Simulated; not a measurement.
# Be2ZnSe3 (Be on 67 % of the Zn sites, one arrangement): spectral function in the small cell's zone

Aim: the bands of Be2ZnSe3 (Be on 67 % of the Zn sites, one arrangement) unfolded onto the small cell's zone, to see what the second element does to them.

Calculated with an electronic-structure code; DFT, PBE, plane-wave PAW, default files, scalar-relativistic.

The structure was built from a prototype and need not be the compound's stable phase.

### 1. The structure

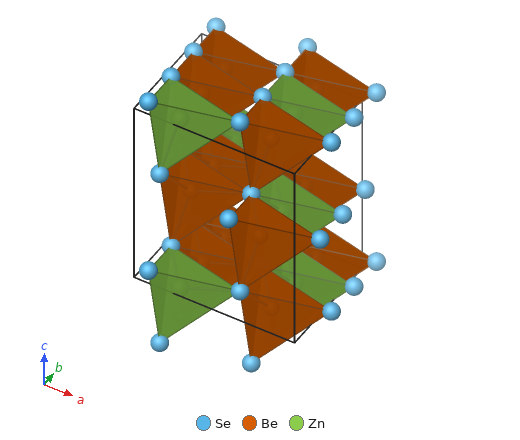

The cell as given, slightly off an axis (selenium blue, beryllium orange, zinc green). This picture shows the conventional cell, with its axes. Some periodic images of atoms are drawn too.

### 2. Relaxing the atoms

Atoms near a foreign or missing neighbour move off the ideal sites, so they are relaxed first.

input.yaml reads:

```yaml
crystal:
  lattice:
    - [2.6097, -2.6097, -5.2194]
    - [2.6097, 5.2194, 2.6097]
    - [2.6097, -2.6097, 5.2194]
  atoms:
    - { symbol: Se, position: [0.7916666667, 0.3333333333, 0.375] }
    - { symbol: Se, position: [0.625, 0.0, 0.875] }
    - { symbol: Se, position: [0.9583333333, 0.6666666667, 0.875] }
    - { symbol: Se, position: [0.125, 0.0, 0.375] }
    - { symbol: Se, position: [0.4583333333, 0.6666666667, 0.375] }
    - { symbol: Se, position: [0.2916666667, 0.3333333333, 0.875] }
    - { symbol: Be, position: [0.6666666667, 0.3333333333, 0.0] }
    - { symbol: Be, position: [0.5, 0.0, 0.5] }
    - { symbol: Be, position: [0.8333333333, 0.6666666667, 0.5] }
    - { symbol: Be, position: [0.0, 0.0, 0.0] }
    - { symbol: Zn, position: [0.3333333333, 0.6666666667, 0.0] }
    - { symbol: Zn, position: [0.1666666667, 0.3333333333, 0.5] }
kpoints:
  mp_grid: { grid: [4, 4, 4] }
scf:
  occupations: { method: fermi_dirac, width: 0.02 }
  n_extra_bands: 11
hamiltonian:
  xc: pbe
  pseudopotentials: { kind: paw }
output:
  forces: true
relax:
  f_tol: 0.04
  max_steps: 40
```

The run is started by

```
> dft run input.yaml --threads 4 --pin off --max-ram 12288MiB --backend cpu --events-out ev --progress --plain --runs-dir out
```

Numbers of over 12 decimals in the logs are rounded to 6 here.

The program printed:

```text
scf.n_extra_bands = 11 over 64 filled bands (N_el = 128.0): the run solves 75 bands
Engine: dft, aarch64-unknown-linux-gnu
Pseudopotentials: kind: paw
Pseudopotential: Se, paw, valence charge 16, recommended cutoff 420 eV (normal), Se.paw
Pseudopotential: Be, paw, valence charge 2, recommended cutoff 420 eV (normal), Be.paw
Pseudopotential: Zn, paw, valence charge 12, recommended cutoff 420 eV (normal), Zn.paw
Functional definition: PBE
  parameter kappa = 0.804
  parameter beta = 0.066725
  exchange = pbe_x(kappa = kappa, mu = beta*pi^2/3)
  correlation = pbe_c(beta = beta)
Crystal: 12 atoms, lattice volume = 213.281 Å³
Basis set: ecut = 420 eV, 4217 PW (Γ), exchange–correlation on 90×90×90 points (8 copies of the dense FFT grid, shifted against one another)
Bands: 75, of which v1, the nominal top of the filled ones, is band 64 counted from 1 (63 counted from 0)
Symmetry: 2 space group operations
Space group: Cc (ITA 9), of the structure as read, at distance tolerance 6.0e-5 Å
k-points: 24 of 64 (time reversal used)
Non-local potential: Se, projectors of the file, l = 0: 2, l = 1: 2, l = 2: 3, l = 3: 1
Non-local potential: Be, projectors of the file, l = 0: 2, l = 1: 2, l = 2: 1
Non-local potential: Zn, projectors of the file, l = 0: 2, l = 1: 2, l = 2: 3, l = 3: 1
PAW form: soft (Blöchl's): semilocal exchange-correlation on the pseudo side does not see the compensation charge
PAW one-centre angular grid: Se, 590 points (default); XC on 64 Gauss nodes
PAW one-centre angular grid: Be, 110 points (default); XC on 64 Gauss nodes
PAW one-centre angular grid: Zn, 590 points (default); XC on 64 Gauss nodes
Initial density: superposition of atomic densities (neutral atoms: chi_scale 0, normalization atom), corrected by the library's trained network
Initial wavefunctions: pseudopotential atomic-orbital guess
Functional: x = pbe(κ = 0.804, μ = 0.219515), c = pbe(β = 0.066725)
SCF iter   1: F=—  HF=-39831.162975 eV  |F-HF|=—  |Δ(HF+E_count)|=         —  Δρ=6.15e-4  dr2=1.13e-3  ethr=1.77e-3  ⟨swp⟩=8.2  Hψ=7805  notcnv=0  defer=4
preconditioner: auto → Resta (q_TF=auto, 2.506 Å⁻¹)  ε∞=4.8  [insulator: Δε(μ)=2.527 eV  Ē_g=10.786 eV  σ=0.020 eV  W_gap=1.00  n_scr=62 (ndim 8)  ℏωp=21.0 eV  f_vac=0.022  D(μ)=0.00/eV (n_scr^D=0)  ε∞_Penn≈4.8]
SCF iter   2: F=—  HF=-39831.162364 eV  |F-HF|=—  |Δ(HF+E_count)|=   6.11e-4  Δρ=5.25e-4  dr2=1.14e-3  ethr=8.79e-7  ⟨swp⟩=2.1  Hψ=3634  notcnv=0  defer=66
SCF iter   3: F=—  HF=-39831.162228 eV  |F-HF|=—  |Δ(HF+E_count)|=   1.36e-4  Δρ=1.97e-4  dr2=1.31e-4  ethr=8.79e-7  ⟨swp⟩=2.2  Hψ=2353  notcnv=0  defer=66
iter 4 did not close the SCF: its close was put off for the readings that it lacked (scf_convergence_deferred on its scf_iter line)
SCF iter   4: F=-39831.162240 eV  HF=-39831.162243 eV  |F-HF|=3.15e-6  |Δ(HF+E_count)|=   1.51e-5  Δρ=6.68e-5  dr2=9.00e-6  ethr=1.03e-7  ⟨swp⟩=2.0  Hψ=2532  notcnv=0  defer=66
iter 5 did not close the SCF: its close was put off for the readings that it lacked (scf_convergence_deferred on its scf_iter line)
SCF iter   5: F=-39831.162240 eV  HF=-39831.162244 eV  |F-HF|=3.55e-6  |Δ(HF+E_count)|=   8.13e-7  Δρ=4.60e-5  dr2=3.47e-6  ethr=7.03e-9  ⟨swp⟩=2.0  Hψ=2766  notcnv=0  defer=66
SCF iter   6: F=-39831.162243 eV  HF=-39831.162244 eV  |F-HF|=8.69e-7  |Δ(HF+E_count)|=   1.19e-7  Δρ=2.42e-5  dr2=9.83e-7  ethr=2.71e-9  ⟨swp⟩=2.0  Hψ=5315  notcnv=0
SCF 1 converged in 6 iterations: F = -39831.162243 eV  dr2 = 9.83e-7
  greatest PAW one-centre occupation: 1.000 electrons in one spin orbital (limit 2), on the Se atom at site 5 (counted from 0), in its partial waves of l = 2
relax step   1: F+E_penalty+E_count = -39831.16224297 eV  Δ(F+E_penalty+E_count) = +0.000e0 eV  max|allowed force component| = 2.568e0 eV/Å  Δτ_max = 0.0000 Å  (6 SCF iters, dr2 threshold 4.00e-5 eV, accepted)
Initial density: handed on by an earlier stage of this run
Initial wavefunctions: those handed on with the density
iter 1 solved again at ethr=9.96e-5 eV; its pass at ethr=3.10e-3 eV (dr2=1.27e-1 eV) is discarded
SCF iter   1: F=—  HF=-39832.268021 eV  |F-HF|=—  |Δ(HF+E_count)|=         —  Δρ=1.07e-2  dr2=1.25e-1  ethr=9.96e-5  ⟨swp⟩=1.3  Hψ=6497  notcnv=0  defer=125
preconditioner: auto → Resta (q_TF=auto, 2.506 Å⁻¹)  ε∞=4.8  [insulator: Δε(μ)=2.565 eV  Ē_g=10.688 eV  σ=0.020 eV  W_gap=1.00  n_scr=62 (ndim 8)  ℏωp=21.0 eV  f_vac=0.023  D(μ)=0.00/eV (n_scr^D=0)  ε∞_Penn≈4.8]
SCF iter   2: F=—  HF=-39832.249219 eV  |F-HF|=—  |Δ(HF+E_count)|=   1.88e-2  Δρ=5.24e-3  dr2=3.15e-2  ethr=9.80e-5  ⟨swp⟩=2.0  Hψ=2470  notcnv=0  defer=127
SCF iter   3: F=—  HF=-39832.249240 eV  |F-HF|=—  |Δ(HF+E_count)|=   2.15e-5  Δρ=2.49e-3  dr2=6.85e-3  ethr=2.46e-5  ⟨swp⟩=2.6  Hψ=2498  notcnv=0  defer=133
SCF iter   4: F=—  HF=-39832.245489 eV  |F-HF|=—  |Δ(HF+E_count)|=   3.75e-3  Δρ=4.90e-4  dr2=3.72e-4  ethr=5.35e-6  ⟨swp⟩=2.0  Hψ=2890  notcnv=0  defer=134
SCF iter   5: F=—  HF=-39832.245594 eV  |F-HF|=—  |Δ(HF+E_count)|=   1.05e-4  Δρ=9.77e-5  dr2=2.15e-5  ethr=2.91e-7  ⟨swp⟩=2.0  Hψ=2339  notcnv=0  defer=134
SCF iter   6: F=-39832.245598 eV  HF=-39832.245595 eV  |F-HF|=2.36e-6  |Δ(HF+E_count)|=   1.53e-6  Δρ=3.74e-5  dr2=3.79e-6  ethr=1.68e-8  ⟨swp⟩=4.0  Hψ=5803  notcnv=0
SCF 2 converged in 6 iterations: F = -39832.245598 eV  dr2 = 3.79e-6
  greatest PAW one-centre occupation: 1.000 electrons in one spin orbital (limit 2), on the Se atom at site 4 (counted from 0), in its partial waves of l = 2
relax step   2: F+E_penalty+E_count = -39832.24559751 eV  Δ(F+E_penalty+E_count) = -1.083e0 eV  max|allowed force component| = 5.950e-1 eV/Å  Δτ_max = 0.1494 Å  (6 SCF iters, dr2 threshold 1.00e-4 eV, accepted)
SCF iter   1: F=—  HF=-39832.304039 eV  |F-HF|=—  |Δ(HF+E_count)|=         —  Δρ=3.09e-3  dr2=9.77e-3  ethr=9.03e-5  ⟨swp⟩=4.3  Hψ=3936  notcnv=0  defer=138
preconditioner: auto → Resta (q_TF=auto, 2.506 Å⁻¹)  ε∞=4.9  [insulator: Δε(μ)=2.570 eV  Ē_g=10.645 eV  σ=0.020 eV  W_gap=1.00  n_scr=62 (ndim 8)  ℏωp=21.0 eV  f_vac=0.022  D(μ)=0.00/eV (n_scr^D=0)  ε∞_Penn≈4.9]
SCF iter   2: F=—  HF=-39832.302891 eV  |F-HF|=—  |Δ(HF+E_count)|=   1.15e-3  Δρ=1.57e-3  dr2=2.78e-3  ethr=7.64e-6  ⟨swp⟩=2.0  Hψ=2365  notcnv=0  defer=138
SCF iter   3: F=—  HF=-39832.303045 eV  |F-HF|=—  |Δ(HF+E_count)|=   1.54e-4  Δρ=7.60e-4  dr2=6.41e-4  ethr=2.18e-6  ⟨swp⟩=2.0  Hψ=2460  notcnv=0  defer=138
SCF iter   4: F=—  HF=-39832.302653 eV  |F-HF|=—  |Δ(HF+E_count)|=   3.92e-4  Δρ=1.32e-4  dr2=2.93e-5  ethr=5.01e-7  ⟨swp⟩=2.0  Hψ=2334  notcnv=0  defer=138
SCF iter   5: F=-39832.302662 eV  HF=-39832.302662 eV  |F-HF|=6.87e-7  |Δ(HF+E_count)|=   9.35e-6  Δρ=3.80e-5  dr2=2.75e-6  ethr=1.73e-8  ⟨swp⟩=4.0  Hψ=5869  notcnv=0
SCF 3 converged in 5 iterations: F = -39832.302662 eV  dr2 = 2.75e-6
relax step   3: F+E_penalty+E_count = -39832.30266154 eV  Δ(F+E_penalty+E_count) = -5.706e-2 eV  max|allowed force component| = 3.750e-2 eV/Å  Δτ_max = 0.0526 Å  (5 SCF iters, dr2 threshold 2.21e-5 eV, accepted)
iter 1 solved again at ethr=2.15e-9 eV; its pass at ethr=3.10e-3 eV (dr2=2.75e-6 eV) is discarded
SCF iter   1: F=—  HF=-39832.302667 eV  |F-HF|=—  |Δ(HF+E_count)|=         —  Δρ=3.80e-5  dr2=2.76e-6  ethr=2.15e-9  ⟨swp⟩=1.0  Hψ=4370  notcnv=0  defer=138
preconditioner: auto → Resta (q_TF=auto, 2.506 Å⁻¹)  ε∞=4.9  [insulator: Δε(μ)=2.572 eV  Ē_g=10.645 eV  σ=0.020 eV  W_gap=1.00  n_scr=62 (ndim 8)  ℏωp=21.0 eV  f_vac=0.021  D(μ)=0.00/eV (n_scr^D=0)  ε∞_Penn≈4.9]
SCF iter   2: F=—  HF=-39832.302662 eV  |F-HF|=—  |Δ(HF+E_count)|=   4.42e-6  Δρ=1.78e-5  dr2=8.19e-7  ethr=2.15e-9  ⟨swp⟩=2.0  Hψ=2332  notcnv=0  defer=138
SCF iter   3: F=—  HF=-39832.302662 eV  |F-HF|=—  |Δ(HF+E_count)|=   2.91e-7  Δρ=1.12e-5  dr2=2.68e-7  ethr=6.40e-10  ⟨swp⟩=2.0  Hψ=2334  notcnv=0  defer=138
SCF iter   4: F=-39832.302663 eV  HF=-39832.302663 eV  |F-HF|=2.74e-8  |Δ(HF+E_count)|=   8.58e-8  Δρ=4.27e-6  dr2=4.97e-8  ethr=7.81e-11  ⟨swp⟩=4.2  Hψ=6424  notcnv=0
SCF 4 converged in 4 iterations: F = -39832.302663 eV  dr2 = 4.97e-8
relax step   4: F+E_penalty+E_count = -39832.30266254 eV  Δ(F+E_penalty+E_count) = -1.006e-6 eV  max|allowed force component| = 3.740e-2 eV/Å  Δτ_max = 0.0000 Å  (4 SCF iters, accepted)
SCF converged after 4 iterations
Free energy (F): -39832.302663 eV
Harris-Foulkes:  -39832.302663 eV  (|F-HF|=2.74e-8)
Internal energy: -39832.302663 eV  (E = F + TS)
E sigma→0 (E₀):  -39832.302663 eV
Fermi energy:    9.065399 eV
--- Per-component energies (eV) ---
  E_band       = -2203.392943
  E_kinetic    = 1066.372128
  E_local      = -18555.719988  (includes V_loc(G=0)·N_el)
  E_nonlocal   = -2332.996945
  E_hartree    = 8939.586645
  E_xc         = -984.121181
  E_vxc        = -783.687825  (∫ρ·V_xc dr)
  E_paw        = -15357.219091  (= ΣΔE_a)
  E_vpaw       = 523.479164  (= ΣTr[D̂ρ^β])
  E_aug_tail   = -0.004180  (compensation charges beyond the density's cutoff)
  E_ewald      = -12608.200050
  E_smearing   = -0.000000  (= −TS)
  E_closure    = 0.000000  (closes the sum)
  Σ components = -39832.302663   (vs F -39832.302663, Δ=0.00e0)
--- Forces (eV/Å), atoms counted from 1 ---
  atom   1  Se    -0.00822515     0.01030976     0.03349676
  atom   2  Se     0.02949004     0.00277085    -0.01694898
  atom   3  Se    -0.01030976     0.00822515     0.03349676
  atom   4  Se    -0.00277085    -0.02949004    -0.01694898
  atom   5  Se     0.03639979    -0.00353692    -0.00269269
  atom   6  Se     0.00353692    -0.03639979    -0.00269269
  atom   7  Be    -0.01049367    -0.00353953    -0.00241001
  atom   8  Be    -0.01069735    -0.00247276    -0.00936772
  atom   9  Be     0.00353953     0.01049367    -0.00241001
  atom  10  Be     0.00247276     0.01069735    -0.00936772
  atom  11  Zn    -0.03739576    -0.00447722    -0.00207950
  atom  12  Zn     0.00447722     0.03739576    -0.00207950
  max |Σ_I F_I| component: 2.37e-5 eV/Å
--- Relaxed structure (4 steps of the walk, 4 accepted, 0 SCFs on fresh bases) ---
  F+E_penalty+E_count = -39832.30266254 eV   max|allowed force component| = 3.740e-2 eV/Å
  atoms:
    - { symbol: Se, position: [0.770008, 0.336760, 0.365100] }
    - { symbol: Se, position: [0.648506, 0.027975, 0.867165] }
    - { symbol: Se, position: [0.933248, 0.663240, 0.865100] }
    - { symbol: Se, position: [0.120531, -0.027975, 0.367165] }
    - { symbol: Se, position: [0.485724, 0.692422, 0.393794] }
    - { symbol: Se, position: [0.293302, 0.307578, 0.893794] }
    - { symbol: Be, position: [0.666947, 0.334667, 4.407911488674143e-5] }
    - { symbol: Be, position: [0.505228, 0.00998427, 0.500680] }
    - { symbol: Be, position: [0.832281, 0.665333, 0.500044] }
    - { symbol: Be, position: [-0.00475608, -0.00998427, 0.000679558] }
    - { symbol: Zn, position: [0.336816, 0.674650, -0.00178308] }
    - { symbol: Zn, position: [0.162166, 0.325350, 0.498217] }
```

Elapsed: 22 s, on 4 threads of Arm Neoverse V2, shared host; peak memory 0.78 GiB; 87 s of CPU time.

Step by step:

| step | energy less that of the first step (eV) | largest force component (eV/Å) |
| --- | --- | --- |
| 1 | 0.0000 | 2.5684 |
| 2 | -1.0834 | 0.5950 |
| 3 | -1.1404 | 0.0375 |
| 4 | -1.1404 | 0.0374 |

Forces are held to the 2 operations that the run works with; a distortion that breaks them can't arise in this run.

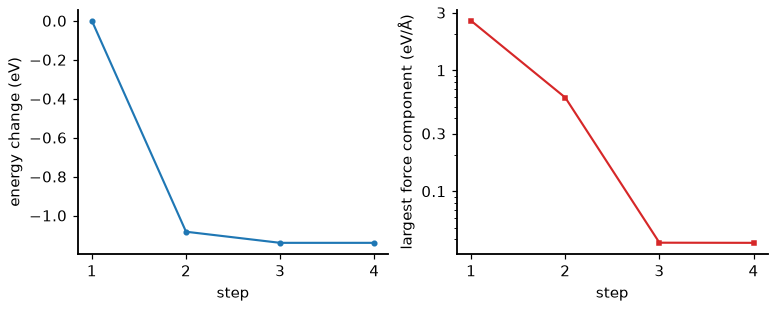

Energy and largest force along the relaxation.

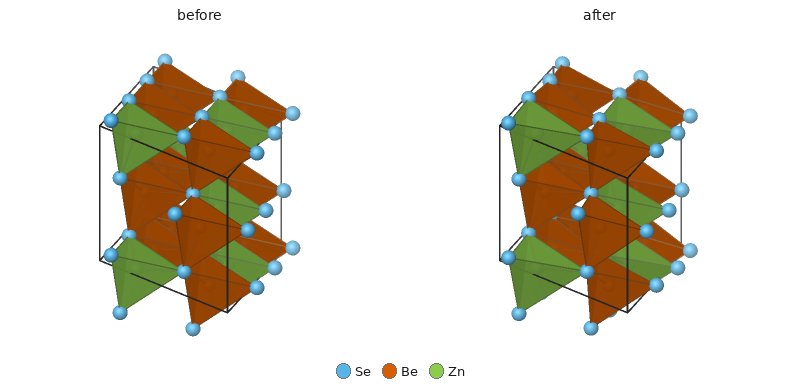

Before and after, at one scale.

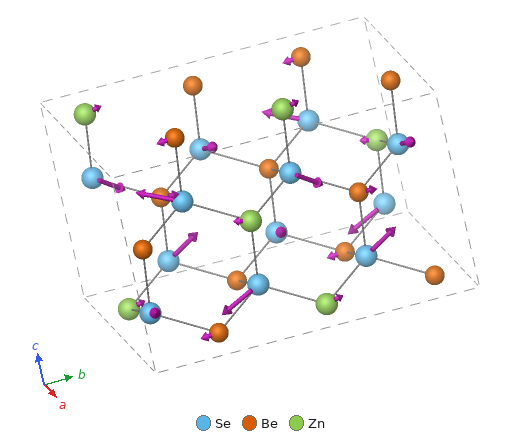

Displacements in the relaxation, exaggerated; the longest in the cell stands for 0.19 Å. Some periodic images of atoms are drawn too.

The atoms that moved most (Å):

| atom | dx | dy | dz | length |
| --- | --- | --- | --- | --- |
| Se5 | 0.188 | 0.014 | 0.022 | 0.190 |
| Se6 | -0.014 | -0.188 | 0.022 | 0.190 |
| Se4 | -0.105 | -0.114 | -0.091 | 0.180 |
| Se2 | 0.114 | 0.105 | -0.091 | 0.180 |
| Se1 | -0.073 | 0.100 | 0.070 | 0.143 |
| Se3 | -0.100 | 0.073 | 0.070 | 0.143 |
| Be10 | -0.037 | -0.041 | 0.002 | 0.055 |
| Be8 | 0.041 | 0.037 | 0.002 | 0.055 |

Final coordinates:

```cif
data_structure
_symmetry_space_group_name_H-M 'P 1'
_symmetry_Int_Tables_number 1
_cell_length_a 6.3924
_cell_length_b 6.3924
_cell_length_c 6.3924
_cell_angle_alpha 80.406
_cell_angle_beta 109.471
_cell_angle_gamma 120.000
_cell_volume 213.28
loop_
_atom_site_label
_atom_site_type_symbol
_atom_site_fract_x
_atom_site_fract_y
_atom_site_fract_z
_atom_site_occupancy
Se1 Se 0.77001 0.33676 0.36510 1
Se2 Se 0.64851 0.02797 0.86717 1
Se3 Se 0.93325 0.66324 0.86510 1
Se4 Se 0.12053 0.97203 0.36717 1
Se5 Se 0.48572 0.69242 0.39379 1
Se6 Se 0.29330 0.30758 0.89379 1
Be7 Be 0.66695 0.33467 0.00004 1
Be8 Be 0.50523 0.00998 0.50068 1
Be9 Be 0.83228 0.66533 0.50004 1
Be10 Be 0.99524 0.99002 0.00068 1
Zn11 Zn 0.33682 0.67465 0.99822 1
Zn12 Zn 0.16217 0.32535 0.49822 1
```

This step gave:

| Property | Result |
| --- | --- |
| free energy | -39832.3027 eV |
| Fermi energy | 9.065 eV |
| gap by band count | 2.572 eV |
| symmetry operations | 2 |

The relaxation ends 95 meV an atom lower, with a largest force component of 0.037 eV/Å.

(Part 1 of 3 ends here.)

[Logs are printed without paths, hosts, clocks, repeated set-up lines and the standing remarks that a program may print on its own settings, such as how far it seeks lower states.]

[Hosts, paths, dates, database ids (printed as entryN), source tags and the programs' standing remarks are cut or masked in the printed files.]

[Maps of the electrostatic potential energy from the program leave out the sawtooth potential of an applied field or a dipole correction, so their vacuum need not be flat; work functions include it.]
